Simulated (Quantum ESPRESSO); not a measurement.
```xyz
12
Lattice="5.9080 0.0000 0.0000 0.0000 5.9080 0.0000 0.0000 0.0000 5.9080" Properties=species:S:1:pos:R:3 pbc="T T T"
Pd    0.0000    0.0000    0.0000
Pd    2.9540    2.9540    0.0000
Pd    2.9540    0.0000    2.9540
Pd    0.0000    2.9540    2.9540
S     1.4770    1.4770    1.4770
S     4.4310    4.4310    1.4770
S     4.4310    1.4770    4.4310
S     1.4770    4.4310    4.4310
S     4.4310    1.4770    1.4770
S     1.4770    4.4310    1.4770
S     1.4770    1.4770    4.4310
S     4.4310    4.4310    4.4310
```

Space group Fm-3m; a generated structure, not necessarily the stable one; built by placing these elements on a known structure type; spin-polarised.

Level of theory: Quantum ESPRESSO Kohn-Sham DFT of a periodic cell, LDA, DFT+U, GBRV 1.5 LDA (Quantum ESPRESSO 7.5).

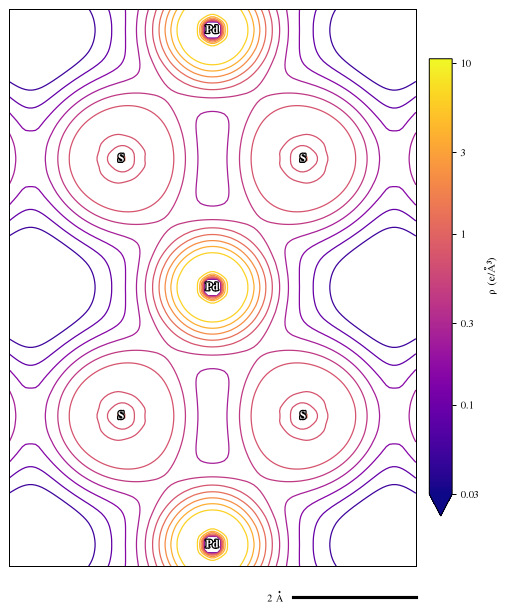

PdS$_{2}$. Valence pseudo-density on the (110) plane of the conventional cell.

### Interpret the plot.

- The section cuts through Pd and S sites.
- Pd–S (2.56 Å): the density is about 0.41 e/Å³ at the midpoint.
- Between the atoms the lowest density in this plane is 0.02 e/Å³.

Cost: the LDA+U single point behind this (3 atoms in its input) took 1.7 min on one thread of Arm Neoverse V2. The host was shared with other jobs, which can slow a run.
